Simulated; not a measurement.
# Quasiparticle gap of SnH2C (chair-type functionalised monolayer)

Aim: the quasiparticle gap of SnH2C (chair-type functionalised monolayer), starting from PBE.

Main program and level: unnamed code; PBE, then G0W0 on it, plane waves, PAW.

### 1. The starting structure

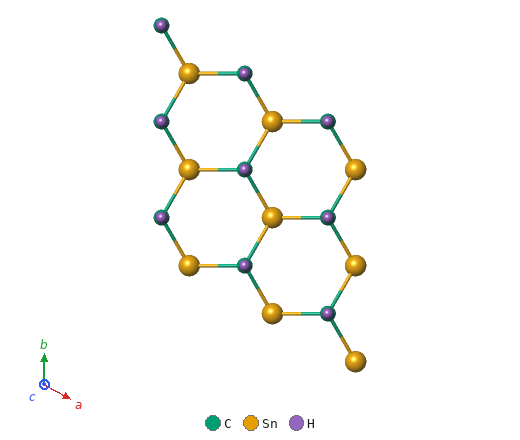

The cell as given, from above (carbon teal, tin orange, hydrogen purple). 3×3×1 cells are drawn.

The cell holds 4 atoms: 1 C, 1 Sn and 2 H. Cell: a = 3.424 Å, b = 3.424 Å, c = 34.000 Å, α = 90.0°, β = 90.0°, γ = 120.0°. Vacuum lies along c.

The start is a generated structure, not a measured one. The Coulomb interaction is cut off across the vacuum.

### 2. Relaxing the structure

A relaxation at this level of theory: leftover forces would pass straight into the levels.

This step: DFT, PBE, plane waves, PAW; PAW set soft_1.

The input, input.yaml:

```yaml
crystal:
  lattice:
    - [3.4242377, 0.0, 0.0]
    - [-1.71211885, 2.9654768368, 0.0]
    - [0.0, 0.0, 34.0]
  atoms:
    - { symbol: C, position: [0.3333333333, 0.6666666667, 0.5196892157] }
    - { symbol: Sn, position: [0.6666666667, 0.3333333333, 0.4991313725] }
    - { symbol: H, position: [0.3333333333, 0.6666666667, 0.5502333334] }
    - { symbol: H, position: [0.6666666667, 0.3333333333, 0.4497666666] }
  periodic: [true, true, false]
kpoints:
  mp_grid: { grid: [9, 9, 1] }
hamiltonian:
  xc: pbe
  pseudopotentials: { kind: paw, paw: { folder: soft_1 } }
scf:
  occupations: { method: fermi_dirac, width: 0.02 }
relax:
  f_tol: 0.01
  max_steps: 100
  cell: {}
```

On the command line:

```
dft run input.yaml --threads 4 --pin off --max-ram 17510MiB --backend cpu --events-out ev --progress --plain --runs-dir out
```

Numbers of over 12 decimals in the logs are rounded to 6 here.

The log of the run:

```text
Engine: dft, aarch64-unknown-linux-gnu
Pseudopotentials: kind: paw
Pseudopotential: C, paw, valence charge 4, recommended cutoff 420 eV (normal), soft_1/C.paw
Pseudopotential: Sn, paw, valence charge 14, recommended cutoff 420 eV (normal), soft_1/Sn.paw
Pseudopotential: H, paw, valence charge 1, recommended cutoff 420 eV (normal), soft_1/H.paw
Functional definition: PBE
  parameter kappa = 0.804
  parameter beta = 0.066725
  exchange = pbe_x(kappa = kappa, mu = beta*pi^2/3)
  correlation = pbe_c(beta = beta)
Crystal: 4 atoms, lattice volume = 345.253 Å³
Basis set: ecut = 420 eV, 6737 PW (Γ), exchange–correlation on 48×48×480 points (8 copies of the dense FFT grid, shifted against one another)
Bands: 14, of which v1, the nominal top of the filled ones, is band 10 counted from 1 (9 counted from 0)
Symmetry: 6 space group operations
Space group: P3m1 (ITA 156), of the structure as read, at distance tolerance 7.0e-5 Å
k-points: 12 of 81 (time reversal used)
Non-local potential: C, projectors of the file, l = 0: 2, l = 1: 2, l = 2: 1
Non-local potential: Sn, projectors of the file, l = 0: 2, l = 1: 2, l = 2: 2, l = 3: 1
Non-local potential: H, projectors of the file, l = 0: 2, l = 1: 1
PAW form: soft (Blöchl's): semilocal exchange-correlation on the pseudo side does not see the compensation charge
PAW one-centre angular grid: C, 110 points (default); XC on 64 Gauss nodes
PAW one-centre angular grid: Sn, 590 points (default); XC on 64 Gauss nodes
PAW one-centre angular grid: H, 110 points (default); XC on 64 Gauss nodes
Initial density: superposition of atomic densities (neutral atoms: chi_scale 0, normalization atom)
Initial wavefunctions: pseudopotential atomic-orbital guess
Functional: x = pbe(κ = 0.804, μ = 0.219515), c = pbe(β = 0.066725)
SCF iter   1: F=—  HF=-6308.557455 eV  |F-HF|=—  |Δ(HF+E_count)|=         —  Δρ=4.65e-2  dr2=1.07e1  ethr=3.10e-3  ⟨swp⟩=13.3  Hψ=1717  notcnv=0
preconditioner: auto → Resta (q_TF=auto, 1.697 Å⁻¹)  ε∞=1.2  [insulator: Δε(μ)=4.676 eV  Ē_g=18.857 eV  σ=0.020 eV  W_gap=1.00  n_scr=18 (ndim 8)  ℏωp=8.9 eV  f_vac=0.804  D(μ)=0.00/eV (n_scr^D=0)  ε∞_Penn≈1.2  vacuum switching on, ρ_ref=2.6e-2 e/Å³]
SCF iter   2: F=—  HF=-6305.937657 eV  |F-HF|=—  |Δ(HF+E_count)|=    2.62e0  Δρ=2.27e-2  dr2=2.64e0  ethr=3.10e-3  ⟨swp⟩=6.2  Hψ=690  notcnv=0
SCF iter   3: F=—  HF=-6305.446772 eV  |F-HF|=—  |Δ(HF+E_count)|=   4.91e-1  Δρ=8.44e-3  dr2=4.48e-1  ethr=3.10e-3  ⟨swp⟩=5.0  Hψ=544  notcnv=0
SCF iter   4: F=—  HF=-6305.352861 eV  |F-HF|=—  |Δ(HF+E_count)|=   9.39e-2  Δρ=3.89e-3  dr2=4.53e-2  ethr=2.24e-3  ⟨swp⟩=4.2  Hψ=408  notcnv=0
SCF iter   5: F=—  HF=-6305.344725 eV  |F-HF|=—  |Δ(HF+E_count)|=   8.14e-3  Δρ=9.96e-4  dr2=2.88e-3  ethr=2.26e-4  ⟨swp⟩=5.6  Hψ=445  notcnv=0
SCF iter   6: F=—  HF=-6305.344683 eV  |F-HF|=—  |Δ(HF+E_count)|=   4.22e-5  Δρ=2.43e-4  dr2=1.04e-4  ethr=1.44e-5  ⟨swp⟩=4.6  Hψ=419  notcnv=0
SCF iter   7: F=—  HF=-6305.344749 eV  |F-HF|=—  |Δ(HF+E_count)|=   6.66e-5  Δρ=5.40e-5  dr2=6.94e-6  ethr=5.18e-7  ⟨swp⟩=2.8  Hψ=332  notcnv=0
SCF iter   8: F=—  HF=-6305.344743 eV  |F-HF|=—  |Δ(HF+E_count)|=   6.07e-6  Δρ=9.40e-6  dr2=3.56e-7  ethr=3.47e-8  ⟨swp⟩=3.3  Hψ=342  notcnv=0
SCF iter   9: F=-6305.344743 eV  HF=-6305.344743 eV  |F-HF|=1.49e-8  |Δ(HF+E_count)|=   9.84e-8  Δρ=2.98e-6  dr2=2.17e-8  ethr=5.00e-10  ⟨swp⟩=7.2  Hψ=800  notcnv=0
SCF 1 converged in 9 iterations: F = -6305.344743 eV  dr2 = 2.17e-8
  greatest PAW one-centre occupation: 0.991 electrons in one spin orbital (limit 2), on the Sn atom at site 1 (counted from 0), in its partial waves of l = 2
relax step   1: F+E_penalty+E_count = -6305.34474318 eV  Δ(F+E_penalty+E_count) = +0.000e0 eV  max|allowed force component| = 2.264e0 eV/Å  Δτ_max = 0.0000 Å  P = +6.792 N/m  Ω = 345.253 Å³  fix = [c, alpha, beta]  reactions: c +0.000 N/m  (9 SCF iters, dr2 threshold 1.00e-7 eV, accepted)
[... from here on, the SCF cycles and remarks between the steps are left out ...]
relax step   2: F+E_penalty+E_count = -6305.60554313 eV  Δ(F+E_penalty+E_count) = -2.608e-1 eV  max|allowed force component| = 7.042e-1 eV/Å  Δτ_max = 0.0508 Å  P = +1.580 N/m  Ω = 371.907 Å³  energy of the carried Pulay correction = -3.222e-3 eV  fix = [c, alpha, beta]  reactions: c +0.000 N/m  (7 SCF iters, dr2 threshold 4.00e-7 eV, accepted)
relax step   3: F+E_penalty+E_count = -6305.62756642 eV  Δ(F+E_penalty+E_count) = -2.202e-2 eV  max|allowed force component| = 7.455e-2 eV/Å  Δτ_max = 0.0124 Å  P = +0.185 N/m  Ω = 380.658 Å³  energy of the carried Pulay correction = -4.228e-3 eV  fix = [c, alpha, beta]  reactions: c +0.000 N/m  (6 SCF iters, dr2 threshold 4.00e-7 eV, accepted)
relax step   4: F+E_penalty+E_count = -6305.62774542 eV  Δ(F+E_penalty+E_count) = -1.790e-4 eV  max|allowed force component| = 4.372e-2 eV/Å  Δτ_max = 0.0044 Å  P = +0.016 N/m  Ω = 382.307 Å³  energy of the carried Pulay correction = -4.415e-3 eV  fix = [c, alpha, beta]  reactions: c +0.000 N/m  (5 SCF iters, dr2 threshold 3.47e-7 eV, accepted)
relax step   5: F+E_penalty+E_count = -6305.62785440 eV  Δ(F+E_penalty+E_count) = -1.090e-4 eV  max|allowed force component| = 7.656e-3 eV/Å  Δτ_max = 0.0033 Å  P = -0.020 N/m  Ω = 382.180 Å³  energy of the carried Pulay correction = -4.401e-3 eV  fix = [c, alpha, beta]  reactions: c -0.000 N/m  (5 SCF iters, dr2 threshold 1.19e-7 eV, accepted)
relax step   6: F+E_penalty+E_count = -6305.63471430 eV  Δ(F+E_penalty+E_count) = -6.860e-3 eV  max|allowed force component| = 9.706e-3 eV/Å  Δτ_max = 0.0000 Å  P = +0.063 N/m  Ω = 382.180 Å³  fix = [c, alpha, beta]  reactions: c +0.000 N/m  stress off target by 6.32e-2 N/m on what of the cell is left free  SCF on the basis re-selected at this cell (its energy is not comparable with the rows above)  (8 SCF iters)
relax step   7: F+E_penalty+E_count = -6305.63470808 eV  Δ(F+E_penalty+E_count) = +6.211e-6 eV  max|allowed force component| = 1.452e-3 eV/Å  Δτ_max = 0.0015 Å  P = +0.007 N/m  Ω = 382.712 Å³  energy of the carried Pulay correction = -5.865e-5 eV  fix = [c, alpha, beta]  reactions: c +0.000 N/m  (5 SCF iters, dr2 threshold 5.55e-9 eV, accepted)
relax step   8: F+E_penalty+E_count = -6305.63477085 eV  Δ(F+E_penalty+E_count) = -6.277e-5 eV  max|allowed force component| = 1.400e-3 eV/Å  Δτ_max = 0.0000 Å  P = +0.007 N/m  Ω = 382.712 Å³  fix = [c, alpha, beta]  reactions: c +0.000 N/m  stress off target by 6.98e-3 N/m on what of the cell is left free  SCF on the basis re-selected at this cell (its energy is not comparable with the rows above)  (6 SCF iters)
basis re-selected at this cell: Δ(F+E_penalty+E_count) = -6.277e-5 eV, ΔP = +0.000 N/m vs the last step (what re-selecting the basis moved, of the pressure what is left beyond the Pulay correction that the steps carried, after the strain that the cell walked since its last selection, with what the two solves' SCF thresholds leave and, on support functions, any second-order correction that the steps lacked; it is no m [...]
SCF converged after 6 iterations
Free energy (F): -6305.634771 eV
Harris-Foulkes:  -6305.634771 eV  (|F-HF|=1.41e-8)
Internal energy: -6305.634771 eV  (E = F + TS)
E sigma→0 (E₀):  -6305.634771 eV
Fermi energy:    -3.828411 eV
--- Per-component energies (eV) ---
  E_band       = -352.284088
  E_kinetic    = 280.285743
  E_local      = -25717.947402  (includes V_loc(G=0)·N_el)
  E_nonlocal   = 169.696655
  E_hartree    = 12705.231988
  E_xc         = -189.169350
  E_vxc        = -159.283680  (∫ρ·V_xc dr)
  E_paw        = -4472.461341  (= ΣΔE_a)
  E_vpaw       = -335.497983  (= ΣTr[D̂ρ^β])
  E_aug_tail   = -0.001697  (compensation charges beyond the density's cutoff)
  E_ewald      = 10918.730633
  E_smearing   = -0.000000  (= −TS)
  E_closure    = -0.000000  (closes the sum)
  Σ components = -6305.634771   (vs F -6305.634771, Δ=0.00e0)
--- Forces (eV/Å), atoms counted from 1 ---
  atom   1  C      0.00000000     0.00000000    -0.00140038
  atom   2  Sn     0.00000000    -0.00000000     0.00081770
  atom   3  H      0.00000000    -0.00000000     0.00111749
  atom   4  H     -0.00000000     0.00000000    -0.00053552
  max |Σ_I F_I| component: 6.95e-7 eV/Å
--- 2D stress c σ (N/m, compression-positive) ---
        0.006976      -0.000000       0.000000
       -0.000000       0.006976       0.000000
        0.000000       0.000000       0.000000
  P = ½ c Tr σ = 0.0070 N/m
--- Relaxed structure (6 steps of the walk, 6 accepted, 2 SCFs on fresh bases) ---
  F+E_penalty+E_count = -6305.63477085 eV   max|allowed force component| = 1.400e-3 eV/Å   (the final SCF, on the basis selected at the relaxed cell)
  cell:  # Å, volume = 382.7115 Å³
    - [3.605214, 1.339490415889169e-17, 0]
    - [-1.802607, 3.122207, 0]
    - [0, 0, 34.0]
  atoms:
    - { symbol: C, position: [0.333333, 0.666667, 0.519142] }
    - { symbol: Sn, position: [0.666667, 0.333333, 0.499553] }
    - { symbol: H, position: [0.333333, 0.666667, 0.551542] }
    - { symbol: H, position: [0.666667, 0.333333, 0.448584] }
```

Run time: 15 s. Hardware: 4 threads of Arm Neoverse V1, shared host; peak memory 0.57 GiB; 51 s of CPU time.

Relaxation path:

| step | energy less that of the first step (eV) | largest force component (eV/Å) | volume (Å³) |
| --- | --- | --- | --- |
| 1 | 0.0000 | 2.2637 | 345.25 |
| 2 | -0.2608 | 0.7042 | 371.91 |
| 3 | -0.2828 | 0.0745 | 380.66 |
| 4 | -0.2830 | 0.0437 | 382.31 |
| 5 | -0.2831 | 0.0077 | 382.18 |
| 6* | -0.2900 | 0.0097 | 382.18 |
| 7 | -0.2900 | 0.0015 | 382.71 |
| 8* | -0.2900 | 0.0014 | 382.71 |

Relaxation steps marked * repeat the geometry before them on a plane-wave basis chosen anew for their cell, so energy and pressure can jump there.

The run keeps the 6 symmetry operations that it works with, so distortions that break them were not tested.

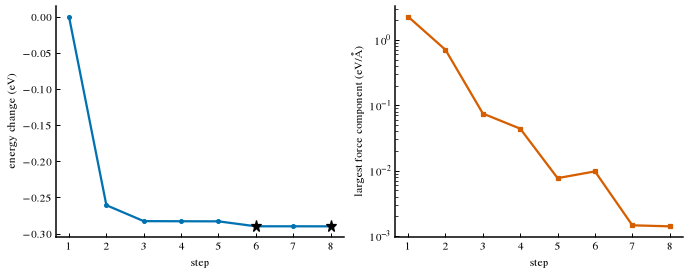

Energy and largest force along the relaxation. Stars mark steps on a basis chosen anew.

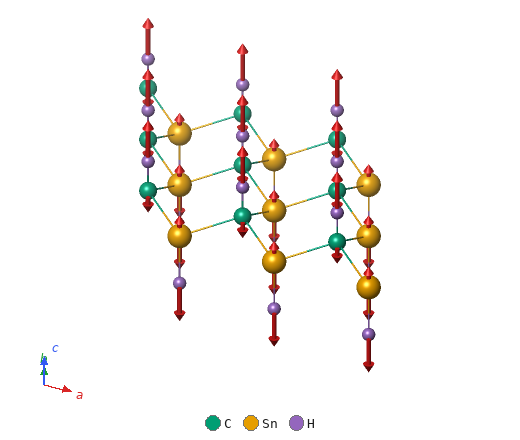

Displacements in the relaxation, exaggerated, measured against the changing cell; the longest in the cell stands for 0.04 Å. 3×3×1 cells are drawn.

| cell as run | before | after | change |
| --- | --- | --- | --- |
| a (Å) | 3.424 | 3.605 | +5.3 % |
| b (Å) | 3.424 | 3.605 | +5.3 % |

The atoms that moved most (Å, along periodic axes as changes of fractional coordinates times the final cell, across vacuum about the mean position):

| atom | dx | dy | dz | length |
| --- | --- | --- | --- | --- |
| H3 | 0.000 | 0.000 | 0.044 | 0.044 |
| H4 | 0.000 | 0.000 | -0.040 | 0.040 |
| C1 | 0.000 | 0.000 | -0.019 | 0.019 |
| Sn2 | 0.000 | 0.000 | 0.014 | 0.014 |

The relaxed structure:

```xyz
4
Lattice="3.6052 0.0000 0.0000 -1.8026 3.1222 0.0000 0.0000 0.0000 34.0000" Properties=species:S:1:pos:R:3
C     0.0000    2.0815   17.6508
Sn    1.8026    1.0407   16.9848
H     0.0000    2.0815   18.7524
H     1.8026    1.0407   15.2519
```

### 3. The PBE band structure

Levels along a band path, at the cheap level, show where the edges lie and whether the meshes to come will hold them.

The cell differs from the one that the last finished run ended in (c 34.000 → 30.200 Å).

The input, input.yaml:

```yaml
crystal:
  lattice:
    - [3.6052135561, 0.0, 0.0]
    - [-1.8026067781, 3.1222065257, 0.0]
    - [0.0, 0.0, 30.2]
  atoms:
    - { symbol: C, position: [0.3333333333, 0.6666666667, 0.5214790811] }
    - { symbol: Sn, position: [0.6666666667, 0.3333333333, 0.4994250545] }
    - { symbol: H, position: [0.3333333333, 0.6666666667, 0.5579564169] }
    - { symbol: H, position: [0.6666666667, 0.3333333333, 0.4420435831] }
  periodic: [true, true, false]
kpoints:
  mp_grid: { grid: [6, 6, 1] }
  band_path:
    path:
      - [0, 0, 0]
      - [0.5, 0, 0]
      - [0.3333333333333, 0.3333333333333, 0]
      - [0, 0, 0]
    npoints: 10
hamiltonian:
  xc: pbe
  pseudopotentials: { kind: paw, paw: { folder: soft_1 } }
scf:
  occupations: { method: fermi_dirac, width: 0.02 }
  n_extra_bands: 5
output:
  eigenvalues: true
  forces: true
  stress: true
  write_density: true
  write_potential: true
  elf: true
  volumetric_format: npy
```

The log of the run:

```text
[...]
Crystal: 4 atoms, lattice volume = 339.938 Å³
Basis set: ecut = 420 eV, 6557 PW (Γ), exchange–correlation on 50×50×432 points (8 copies of the dense FFT grid, shifted against one another)
Bands: 15, of which v1, the nominal top of the filled ones, is band 10 counted from 1 (9 counted from 0)
Symmetry: 6 space group operations
[...]
k-points: 7 of 36 (time reversal used)
[...]
SCF iter   1: F=—  HF=-6308.277735 eV  |F-HF|=—  |Δ(HF+E_count)|=         —  Δρ=4.23e-2  dr2=9.16e0  ethr=3.10e-3  ⟨swp⟩=12.3  Hψ=953  notcnv=0
[...]
SCF iter   9: F=-6305.628085 eV  HF=-6305.628085 eV  |F-HF|=2.15e-9  |Δ(HF+E_count)|=   1.39e-9  Δρ=2.56e-6  dr2=2.42e-8  ethr=5.00e-10  ⟨swp⟩=25.1  Hψ=1283  notcnv=0
SCF 1 converged in 9 iterations: F = -6305.628085 eV  dr2 = 2.42e-8
[...]
NSCF: frozen V_eff on 31 k-points
WARN: The output density's exchange-correlation potential varies sharply where the density is thin. Do not read a vacuum level from v_tot or v_xc, or from such a field of the output density. On a cell that repeats whose density bears no net charge and no dipole along the vacuum's axis use v_es (v_loc + v_h of the components); under efield.dipole_correction with no amplitude use v_es + v_field, which holds any externa [...]
SCF converged after 9 iterations
Free energy (F): -6305.628085 eV
[...]
Internal energy: -6305.628085 eV  (E = F + TS)
E sigma→0 (E₀):  -6305.628085 eV
Fermi energy:    -3.822341 eV
[...]
--- Forces (eV/Å), atoms counted from 1 ---
  atom   1  C      0.00000000     0.00000000    -0.00163767
  atom   2  Sn    -0.00000000    -0.00000000     0.00153635
  atom   3  H     -0.00000000    -0.00000000     0.00073157
  atom   4  H      0.00000000     0.00000000    -0.00067439
  max |Σ_I F_I| component: 4.41e-5 eV/Å
--- 2D stress c σ (N/m, compression-positive) ---
       -0.005236      -0.000000       0.000000
       -0.000000      -0.005236       0.000000
        0.000000       0.000000       0.000000
  P = ½ c Tr σ = -0.0052 N/m
--- Band table (eV; the first three rows and the last of 7) ---
  k-point 0: bands = [... 6 lower, -11.6384, -7.2255, -4.9086, -4.9086, -2.7499, -1.0765 (-1.0781°), -0.2755, -0.0971, ... 1 higher]
  k-point 1: bands = [... 6 lower, -11.4990, -7.2448, -6.5981, -5.3748, -1.6458 (-1.6458°), -0.6231 (-0.6246°), 0.0707, 0.1962, ... 1 higher]
  k-point 2: bands = [... 6 lower, -11.4217, -8.6963, -7.1566, -6.1307, -1.4753, 0.0181 (0.0181°), 0.3713 (0.3711°), 1.2948, ... 1 higher]
  k-point 6: bands = [... 6 lower, -11.6433, -8.8273, -8.5146, -7.1683, -0.0972, 0.8181, 1.0333, 1.7833, ... 1 higher]
  ° read free of the cell's end (the report's vacuum.weakly_bound_levels)
```

The job ended after 4.1 s (4 threads; peak memory 0.53 GiB; 15 s of CPU time).

Numbers from this step:

```
filled bands                    : 10
gap                             : 2.159 eV
valence top at                  : Γ
conduction bottom at            : Γ
least direct gap                : 2.159 eV
cell height                     : 30.20 Å
thickness between outer atoms   : 3.501 Å
ionisation potential (top face) : 4.208 eV
electron affinity (top face)    : 2.050 eV
```

The gap is direct, at Γ.

The electronic bands at the labelled points (eV, zero at the top of the highest nominally filled band):

| point | band 7 | band 8 | band 9 | band 10 | band 11 | band 12 | band 13 | band 14 |
| --- | --- | --- | --- | --- | --- | --- | --- | --- |
| Γ | -6.73 | -2.32 | 0.00 | 0.00 | 2.16 | 3.83 | 4.63 | 4.81 |
| M | -6.87 | -4.32 | -2.33 | -1.54 | 3.28 | 4.80 | 6.05 | 6.91 |
| K | -6.73 | -3.92 | -3.61 | -2.26 | 4.81 | 5.73 | 5.94 | 6.69 |
| Γ | -6.73 | -2.32 | 0.00 | 0.00 | 2.16 | 3.83 | 4.63 | 4.81 |

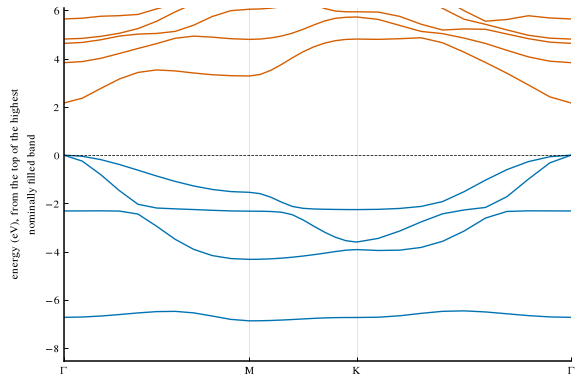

Electronic bands along the path; lines of filled and empty bands in two colours.

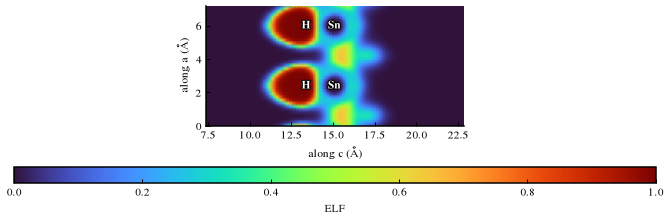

ELF in the ca plane at fractional y = 0.333, with atoms of Sn and H within 0.2 Å of it. It is the smooth field of the valence electrons, not physical close to the nuclei. The far vacuum is left out of the map.

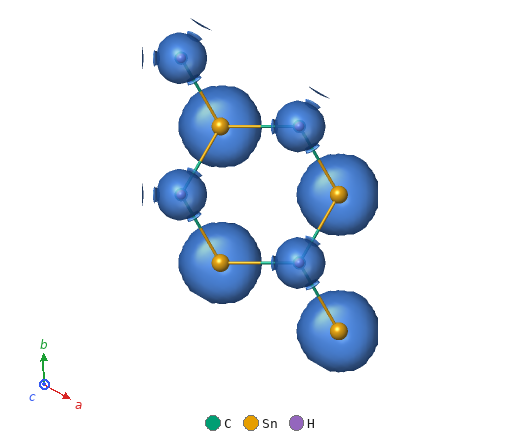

Surface of ELF = 0.85. 2×2×1 cells are drawn.

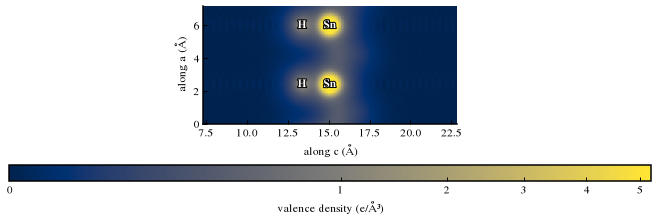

Valence density in the ca plane at fractional y = 0.333, with atoms of Sn and H within 0.2 Å of it. It is the smooth field of the valence electrons, not physical close to the nuclei. The colour scale is stretched toward low values. The far vacuum is left out of the map.

(Part 1 of 2 ends here.)

[Paths, hosts, dates, memory and timing lines, banners, echoed tables and standing remarks are left out of the program output.]

[Logs are printed without paths, hosts, clocks, repeated set-up lines and the standing remarks that a program may print on its own settings, such as how far it seeks lower states.]

[Runs of the session that timed out or met a known fault of the program may be left out.]

[Cells called generated may have been cut or substituted from an entry of the Crystallography Open Database or the Materials Project.]

[Hosts, paths, dates, database ids (printed as entryN), source tags and the programs' standing remarks are cut or masked in the printed files.]
